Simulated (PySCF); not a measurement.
# C₄H₉B: NMR shifts at several levels of theory, part 2 of 2

PySCF 2.14.0. Atoms count from 0.

### Step 8. Shielding tensors: PBE0/cc-pVTZ

What the job is given:

```
{"job": {"kind": "nmr", "xc": "PBE0", "basis": "cc-pVTZ", "pop": true}, "charge": 0, "multiplicity": 1}
C      2.475479    -0.322952     1.157463
C      1.325050     0.064899     0.578406
B      0.016083    -0.739778     0.781334
C     -1.381940    -0.339033     0.200133
C     -1.476775     0.895297    -0.687109
H      3.416987     0.227846     1.045452
H      2.511520    -1.224589     1.779513
H      1.346682     0.976112    -0.033678
H      0.088735    -1.749677     1.456316
H     -2.050869    -0.244733     1.080544
H     -1.789222    -1.232584    -0.312876
H     -2.506105     1.088365    -1.027365
H     -0.850208     0.793112    -1.587529
H     -1.133881     1.799162    -0.158857
```

With the program's defaults for keys left out, this is: GIAO PBE0/cc-pVTZ NMR shielding, non-relativistic, gas phase.

Log:

```text
coarse grid: 11016 points
cycle   1  E = -182.4430013639  dE =  1.890e-01  |g| = 4.244e-01  |ddm| = 7.389e+00
cycle   2  E = -182.4248542092  dE =  1.815e-02  |g| = 5.022e-01  |ddm| = 1.640e+00
cycle   3  E = -182.4915795427  dE = -6.673e-02  |g| = 8.806e-02  |ddm| = 9.086e-01
cycle   4  E = -182.4932795954  dE = -1.700e-03  |g| = 3.765e-02  |ddm| = 1.598e-01
cycle   5  E = -182.4936376703  dE = -3.581e-04  |g| = 6.165e-03  |ddm| = 5.634e-02
cycle   6  E = -182.4936476879  dE = -1.002e-05  |g| = 1.553e-03  |ddm| = 1.189e-02
cycle   7  E = -182.4936482992  dE = -6.113e-07  |g| = 3.267e-04  |ddm| = 3.014e-03
final grid: 104392 points
cycle   8  E = -182.4863935052  dE = -6.834e-05  |g| = 7.536e-03  |ddm| = 1.219e-01
cycle   9  E = -182.4863904732  dE =  3.032e-06  |g| = 8.217e-03  |ddm| = 2.805e-02
cycle  10  E = -182.4864076899  dE = -1.722e-05  |g| = 3.995e-04  |ddm| = 1.418e-02
cycle  11  E = -182.4864077247  dE = -3.476e-08  |g| = 1.569e-04  |ddm| = 9.063e-04
cycle  12  E = -182.4864077311  dE = -6.389e-09  |g| = 4.013e-05  |ddm| = 3.253e-04
cycle  13  E = -182.4864077314  dE = -3.801e-10  |g| = 1.256e-05  |ddm| = 7.223e-05
converged SCF energy = -182.4864077314

GIAO shielding tensors (ppm)
atom      isotropic    diamagn.    paramagn.     s11        s22        s33       span
  0 C       27.731     253.759    -226.028    -92.228     20.211    155.211    247.438
  1 C       40.184     250.370    -210.186    -87.010     22.120    185.441    272.451
  2 B       28.676     194.411    -165.735    -37.568     13.954    109.642    147.210
  3 C      162.926     239.694     -76.768    132.996    174.332    181.450     48.454
  4 C      176.807     243.072     -66.266    170.611    173.540    186.269     15.659
  5 H       24.252      29.203      -4.951     20.832     24.287     27.638      6.806
  6 H       24.493      29.692      -5.199     20.892     24.602     27.985      7.093
  7 H       23.940      31.704      -7.763     18.267     23.942     29.612     11.345
  8 H       24.562      31.211      -6.649     19.638     26.261     27.788      8.150
  9 H       29.815      28.749       1.066     25.201     28.900     35.343     10.142
 10 H       29.606      28.972       0.635     24.981     28.742     35.095     10.114
 11 H       30.199      28.930       1.268     25.492     28.510     36.594     11.103
 12 H       30.171      30.260      -0.089     26.811     28.000     35.702      8.891
 13 H       30.112      30.121      -0.009     26.629     28.127     35.580      8.951
```

Wall time 61 s (1 thread of Arm Neoverse N1, shared host); peak memory 0.99 GiB.

Key values: δ C0 159.6, C1 147.1, C3 24.4, C4 10.5, H7 7.35, H5 7.04 ppm.

### Step 9. Shielding tensors: PBE0/aug-cc-pVDZ

Same as in step 8 but for these lines:

```diff
@@ -1,2 +1,2 @@
-{"job": {"kind": "nmr", "xc": "PBE0", "basis": "cc-pVTZ", "pop": true}, "charge": 0, "multiplicity": 1}
+{"job": {"kind": "nmr", "xc": "PBE0", "basis": "aug-cc-pVDZ", "pop": true}, "charge": 0, "multiplicity": 1}
 C      2.475479    -0.322952     1.157463
```

Method: GIAO PBE0/aug-cc-pVDZ NMR shielding, non-relativistic, gas phase.

Log:

```text
coarse grid: 11016 points
cycle   1  E = -182.3877031197  dE =  2.207e-01  |g| = 4.005e-01  |ddm| = 1.023e+01
cycle   2  E = -182.3698013067  dE =  1.790e-02  |g| = 4.775e-01  |ddm| = 2.477e+00
cycle   3  E = -182.4328022157  dE = -6.300e-02  |g| = 8.378e-02  |ddm| = 1.036e+00
cycle   4  E = -182.4345228728  dE = -1.721e-03  |g| = 2.931e-02  |ddm| = 2.065e-01
cycle   5  E = -182.4347499611  dE = -2.271e-04  |g| = 5.411e-03  |ddm| = 7.702e-02
cycle   6  E = -182.4347581938  dE = -8.233e-06  |g| = 1.359e-03  |ddm| = 1.646e-02
final grid: 104392 points
cycle   7  E = -182.4432089834  dE = -2.406e-05  |g| = 7.686e-03  |ddm| = 1.951e-01
cycle   8  E = -182.4432045991  dE =  4.384e-06  |g| = 8.758e-03  |ddm| = 4.471e-02
cycle   9  E = -182.4432251661  dE = -2.057e-05  |g| = 3.734e-04  |ddm| = 2.072e-02
cycle  10  E = -182.4432251978  dE = -3.173e-08  |g| = 1.744e-04  |ddm| = 1.353e-03
cycle  11  E = -182.4432252053  dE = -7.493e-09  |g| = 6.586e-05  |ddm| = 4.222e-04
cycle  12  E = -182.4432252064  dE = -1.072e-09  |g| = 1.926e-05  |ddm| = 1.660e-04
cycle  13  E = -182.4432252065  dE = -1.039e-10  |g| = 2.572e-06  |ddm| = 5.149e-05
converged SCF energy = -182.4432252065

GIAO shielding tensors (ppm)
atom      isotropic    diamagn.    paramagn.     s11        s22        s33       span
  0 C       43.254     230.031    -186.777    -69.914     33.318    166.359    236.274
  1 C       53.941     192.974    -139.033    -66.117     35.459    192.481    258.597
  2 B       36.869     213.498    -176.629    -27.765     23.258    115.115    142.880
  3 C      171.366     194.468     -23.103    142.321    182.422    189.355     47.034
  4 C      184.296     198.421     -14.124    178.460    180.990    193.440     14.980
  5 H       24.212      35.820     -11.609     20.871     24.375     27.389      6.518
  6 H       24.540      34.187      -9.647     20.970     24.848     27.802      6.832
  7 H       23.985      29.448      -5.463     18.356     24.168     29.431     11.075
  8 H       24.395      22.632       1.763     19.596     26.227     27.362      7.765
  9 H       29.794      24.549       5.244     25.288     28.874     35.219      9.931
 10 H       29.597      24.583       5.013     25.083     28.732     34.975      9.892
 11 H       30.221      29.087       1.134     25.588     28.554     36.519     10.931
 12 H       30.234      24.694       5.540     26.969     28.107     35.624      8.655
 13 H       30.177      25.142       5.035     26.791     28.233     35.506      8.715
```

Run time: 38 s. Hardware: 1 thread of Arm Neoverse N1, shared host; peak memory 0.91 GiB.

In short: δ C0 151.9, C1 141.2, C3 23.8, C4 10.8, H7 7.41, H5 7.18 ppm.

### Step 10. NMR shieldings: PBE0/IGLO-III

Same as in step 9 but for these lines:

```diff
@@ -1,2 +1,2 @@
-{"job": {"kind": "nmr", "xc": "PBE0", "basis": "aug-cc-pVDZ", "pop": true}, "charge": 0, "multiplicity": 1}
+{"job": {"kind": "nmr", "xc": "PBE0", "basis": "IGLO-III", "pop": true}, "charge": 0, "multiplicity": 1}
 C      2.475479    -0.322952     1.157463
```

Method: GIAO PBE0/IGLO-III NMR shielding, non-relativistic, gas phase.

Log:

```text
coarse grid: 11016 points
cycle   1  E = -182.4477041440  dE =  1.880e-01  |g| = 4.255e-01  |ddm| = 2.213e+00
cycle   2  E = -182.4289857499  dE =  1.872e-02  |g| = 5.020e-01  |ddm| = 6.073e-01
cycle   3  E = -182.4958241878  dE = -6.684e-02  |g| = 8.875e-02  |ddm| = 3.104e-01
cycle   4  E = -182.4974298953  dE = -1.606e-03  |g| = 4.285e-02  |ddm| = 5.757e-02
cycle   5  E = -182.4978943613  dE = -4.645e-04  |g| = 6.203e-03  |ddm| = 2.168e-02
cycle   6  E = -182.4979042281  dE = -9.867e-06  |g| = 1.588e-03  |ddm| = 4.487e-03
final grid: 104392 points
cycle   7  E = -182.4956094372  dE = -7.643e-05  |g| = 7.872e-03  |ddm| = 5.593e-02
cycle   8  E = -182.4956048147  dE =  4.622e-06  |g| = 8.885e-03  |ddm| = 9.720e-03
cycle   9  E = -182.4956246440  dE = -1.983e-05  |g| = 4.913e-04  |ddm| = 4.499e-03
cycle  10  E = -182.4956246718  dE = -2.778e-08  |g| = 3.538e-04  |ddm| = 4.409e-04
cycle  11  E = -182.4956247033  dE = -3.153e-08  |g| = 9.635e-05  |ddm| = 2.052e-04
cycle  12  E = -182.4956247055  dE = -2.229e-09  |g| = 2.292e-05  |ddm| = 5.241e-05
cycle  13  E = -182.4956247057  dE = -1.360e-10  |g| = 2.960e-06  |ddm| = 1.447e-05
converged SCF energy = -182.4956247057

GIAO shielding tensors (ppm)
atom      isotropic    diamagn.    paramagn.     s11        s22        s33       span
  0 C       19.613     251.990    -232.378   -103.808     11.657    150.990    254.797
  1 C       32.100     256.640    -224.539    -99.083     13.391    181.993    281.076
  2 B       21.166     192.395    -171.230    -47.201      6.047    104.651    151.852
  3 C      158.880     247.798     -88.917    127.876    170.752    178.012     50.136
  4 C      173.167     247.835     -74.668    166.755    169.785    182.963     16.208
  5 H       24.327      28.978      -4.651     21.024     24.362     27.594      6.570
  6 H       24.602      29.968      -5.366     21.099     24.750     27.958      6.860
  7 H       24.029      33.281      -9.253     18.463     23.993     29.629     11.165
  8 H       24.608      31.153      -6.545     19.779     26.285     27.760      7.980
  9 H       29.880      28.704       1.176     25.269     28.986     35.384     10.115
 10 H       29.679      29.331       0.348     25.049     28.846     35.142     10.093
 11 H       30.289      27.808       2.481     25.567     28.643     36.657     11.090
 12 H       30.251      31.140      -0.889     26.877     28.114     35.763      8.886
 13 H       30.194      30.735      -0.542     26.700     28.241     35.640      8.940
```

It took 58 s on 1 thread of Arm Neoverse N1, shared host; peak memory 0.97 GiB.

Key values: δ C0 164.2, C1 151.7, C3 24.9, C4 10.6, H7 7.35, H5 7.05 ppm.

### Step 11. Shielding tensors: PBE0/pcSseg-0

Same as in step 10 but for these lines:

```diff
@@ -1,2 +1,2 @@
-{"job": {"kind": "nmr", "xc": "PBE0", "basis": "IGLO-III", "pop": true}, "charge": 0, "multiplicity": 1}
+{"job": {"kind": "nmr", "xc": "PBE0", "basis": "pcSseg-0", "pop": true}, "charge": 0, "multiplicity": 1}
 C      2.475479    -0.322952     1.157463
```

Level: GIAO PBE0/pcSseg-0 NMR shielding, non-relativistic, gas phase.

Log:

```text
coarse grid: 11016 points
cycle   1  E = -182.0231863124  dE =  1.413e-01  |g| = 3.148e-01  |ddm| = 3.353e+00
cycle   2  E = -182.0126983858  dE =  1.049e-02  |g| = 3.761e-01  |ddm| = 8.262e-01
cycle   3  E = -182.0504972271  dE = -3.780e-02  |g| = 7.554e-02  |ddm| = 4.887e-01
cycle   4  E = -182.0519375583  dE = -1.440e-03  |g| = 2.188e-02  |ddm| = 8.636e-02
cycle   5  E = -182.0520606421  dE = -1.231e-04  |g| = 4.341e-03  |ddm| = 2.395e-02
cycle   6  E = -182.0520661927  dE = -5.551e-06  |g| = 6.956e-04  |ddm| = 6.259e-03
final grid: 104392 points
cycle   7  E = -182.0290127449  dE = -1.483e-05  |g| = 4.770e-03  |ddm| = 2.449e-02
cycle   8  E = -182.0290119579  dE =  7.870e-07  |g| = 5.141e-03  |ddm| = 1.040e-02
cycle   9  E = -182.0290187381  dE = -6.780e-06  |g| = 3.143e-04  |ddm| = 5.283e-03
cycle  10  E = -182.0290187595  dE = -2.138e-08  |g| = 1.538e-04  |ddm| = 4.766e-04
cycle  11  E = -182.0290187655  dE = -5.998e-09  |g| = 4.510e-05  |ddm| = 1.929e-04
cycle  12  E = -182.0290187660  dE = -5.483e-10  |g| = 7.203e-06  |ddm| = 5.162e-05
converged SCF energy = -182.0290187660

GIAO shielding tensors (ppm)
atom      isotropic    diamagn.    paramagn.     s11        s22        s33       span
  0 C       24.420     256.281    -231.861   -100.412     13.464    160.208    260.621
  1 C       39.040     264.530    -225.491    -91.586     18.177    190.528    282.114
  2 B       25.362     183.647    -158.285    -44.160      8.021    112.224    156.384
  3 C      168.479     253.327     -84.848    136.971    179.221    189.246     52.275
  4 C      181.138     246.744     -65.606    174.767    178.037    190.608     15.841
  5 H       25.509      28.443      -2.934     22.473     26.005     28.050      5.577
  6 H       25.802      29.434      -3.632     22.394     26.338     28.674      6.279
  7 H       25.340      33.136      -7.796     20.410     25.316     30.293      9.883
  8 H       25.035      29.863      -4.828     20.720     27.141     27.245      6.525
  9 H       31.334      30.921       0.414     26.643     30.114     37.246     10.602
 10 H       31.163      30.975       0.189     26.437     30.059     36.994     10.557
 11 H       31.531      30.153       1.378     26.507     29.735     38.351     11.844
 12 H       31.516      29.951       1.565     27.892     29.530     37.125      9.233
 13 H       31.462      30.067       1.396     27.683     29.694     37.010      9.327
```

It took 7.9 s on 1 thread of Arm Neoverse N1, shared host; peak memory 0.43 GiB.

This run: δ C0 169.1, C1 154.5, C3 25.0, C4 12.4, H8 7.80, H7 7.49 ppm.

### Step 12. Nuclear shieldings: PBE0/pcSseg-2

Same as in step 11 but for these lines:

```diff
@@ -1,2 +1,2 @@
-{"job": {"kind": "nmr", "xc": "PBE0", "basis": "pcSseg-0", "pop": true}, "charge": 0, "multiplicity": 1}
+{"job": {"kind": "nmr", "xc": "PBE0", "basis": "pcSseg-2", "pop": true}, "charge": 0, "multiplicity": 1}
 C      2.475479    -0.322952     1.157463
```

With the program's defaults for keys left out, this is: GIAO PBE0/pcSseg-2 NMR shielding, non-relativistic, gas phase.

Log:

```text
coarse grid: 11016 points
cycle   1  E = -182.4355860802  dE =  1.858e-01  |g| = 4.281e-01  |ddm| = 2.311e+00
cycle   2  E = -182.4166288510  dE =  1.896e-02  |g| = 5.046e-01  |ddm| = 7.134e-01
cycle   3  E = -182.4848050185  dE = -6.818e-02  |g| = 8.854e-02  |ddm| = 3.981e-01
cycle   4  E = -182.4865565100  dE = -1.751e-03  |g| = 3.593e-02  |ddm| = 7.034e-02
cycle   5  E = -182.4868848432  dE = -3.283e-04  |g| = 6.269e-03  |ddm| = 2.385e-02
cycle   6  E = -182.4868949776  dE = -1.013e-05  |g| = 1.526e-03  |ddm| = 5.740e-03
cycle   7  E = -182.4868955799  dE = -6.022e-07  |g| = 2.838e-04  |ddm| = 1.269e-03
final grid: 104392 points
cycle   8  E = -182.4906233411  dE = -8.909e-05  |g| = 7.217e-03  |ddm| = 4.287e-02
cycle   9  E = -182.4906203385  dE =  3.003e-06  |g| = 7.998e-03  |ddm| = 9.859e-03
cycle  10  E = -182.4906369920  dE = -1.665e-05  |g| = 3.566e-04  |ddm| = 5.216e-03
cycle  11  E = -182.4906370163  dE = -2.424e-08  |g| = 1.741e-04  |ddm| = 4.154e-04
cycle  12  E = -182.4906370235  dE = -7.238e-09  |g| = 5.546e-05  |ddm| = 1.445e-04
cycle  13  E = -182.4906370242  dE = -6.857e-10  |g| = 2.162e-05  |ddm| = 4.528e-05
converged SCF energy = -182.4906370242

GIAO shielding tensors (ppm)
atom      isotropic    diamagn.    paramagn.     s11        s22        s33       span
  0 C       18.442     252.056    -233.614   -106.081     10.386    151.021    257.103
  1 C       31.274     255.512    -224.238   -100.809     12.271    182.358    283.167
  2 B       20.510     194.062    -173.551    -48.390      5.328    104.593    152.984
  3 C      158.890     243.063     -84.173    127.736    170.661    178.273     50.537
  4 C      173.091     242.109     -69.019    166.670    169.752    182.851     16.181
  5 H       24.178      29.146      -4.968     20.810     24.165     27.558      6.747
  6 H       24.458      30.230      -5.772     20.872     24.550     27.952      7.081
  7 H       23.857      33.871     -10.014     18.249     23.794     29.526     11.277
  8 H       24.544      30.861      -6.317     19.608     26.164     27.861      8.253
  9 H       29.765      28.777       0.989     25.124     28.832     35.340     10.216
 10 H       29.561      29.375       0.187     24.907     28.683     35.094     10.187
 11 H       30.135      28.215       1.920     25.363     28.446     36.595     11.232
 12 H       30.112      31.288      -1.176     26.716     27.927     35.694      8.978
 13 H       30.054      30.964      -0.910     26.536     28.056     35.571      9.035
```

Run time: 77 s. Hardware: 1 thread of Arm Neoverse N1, shared host; peak memory 1.2 GiB.

In short: δ C0 165.7, C1 152.9, C3 25.2, C4 11.0, H7 7.39, H5 7.07 ppm.

### Step 13. Comparing the runs: NMR shifts

Shifts (ppm) of some atoms, chosen among heavy atoms and hydrogens apart, with basis size and wall time:

| run | C0 | C1 | C3 | C4 | H8 | H5 | B2 | functions | time |
| --- | --- | --- | --- | --- | --- | --- | --- | --- | --- |
| PBE0/6-31G* | 148.5 | 134.7 | 21.6 | 11.4 | 6.92 | 6.82 | 69.9 | 88 | 12 s |
| PBE0/6-311+G(2d,p) | 158.8 | 146.5 | 24.2 | 9.9 | 6.86 | 7.04 | 74.2 | 189 | 35 s |
| PBE0/def2-SVP | 153.5 | 139.8 | 22.2 | 10.6 | 6.78 | 6.83 | 73.5 | 115 | 15 s |
| PBE0/def2-TZVP | 160.5 | 147.8 | 24.4 | 10.6 | 6.89 | 7.04 | 75.2 | 209 | 41 s |
| PBE0/cc-pVDZ | 153.4 | 140.7 | 24.5 | 12.1 | 6.85 | 6.97 | 74.0 | 115 | 16 s |
| PBE0/cc-pVTZ | 159.6 | 147.1 | 24.4 | 10.5 | 6.73 | 7.04 | 74.1 | 276 | 61 s |
| PBE0/aug-cc-pVDZ | 151.9 | 141.2 | 23.8 | 10.8 | 7.00 | 7.18 | 73.3 | 196 | 38 s |
| PBE0/IGLO-III | 164.2 | 151.7 | 24.9 | 10.6 | 6.77 | 7.05 | 78.8 | 265 | 58 s |
| PBE0/pcSseg-0 | 169.1 | 154.5 | 25.0 | 12.4 | 7.80 | 7.32 | 79.5 | 63 | 7.9 s |
| PBE0/pcSseg-2 | 165.7 | 152.9 | 25.2 | 11.0 | 6.70 | 7.07 | 78.6 | 306 | 77 s |

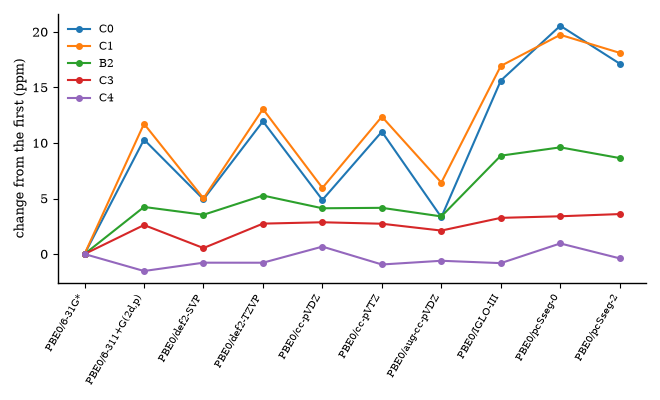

How five of the tabulated atoms move from run to run.

### Step 14. Summary of results

The summary covers parts 1 to 2.

| quantity | value |
| --- | --- |
| rotational constants (main isotopes) | 13.08, 2.44, 2.11 GHz |
| ¹³C shifts against TMS (PBE0/6-31G*) | 148.5, 134.7, 21.6, 11.4 ppm |
| ¹H shifts against TMS (PBE0/6-31G*, means over atoms taken as alike) | 7.26, 6.92, 6.82, 6.68, 1.58, 1.19 ppm |
| ¹¹B shifts against BF3·OEt2 (PBE0/6-31G*) | 69.9 ppm |
| range of the shift of C0 | 148.5 to 169.1 ppm |

Single values in the summary come from the first run of each kind that ended normally (PBE0/6-31G*), which need not be the best level. Over 6 steps the energy fell by 0.151 eV; of the close pairs, C0–H6 changed most, 1.055 to 1.096 Å. At PBE0/6-31G*: The widest tensor belongs to C1: span 246 ppm, with a paramagnetic part of -193 ppm. In ppm, C0 moves most: its shift spreads over 20.6 ppm, from 148.5 (PBE0/6-31G*) to 169.1 (PBE0/pcSseg-0).
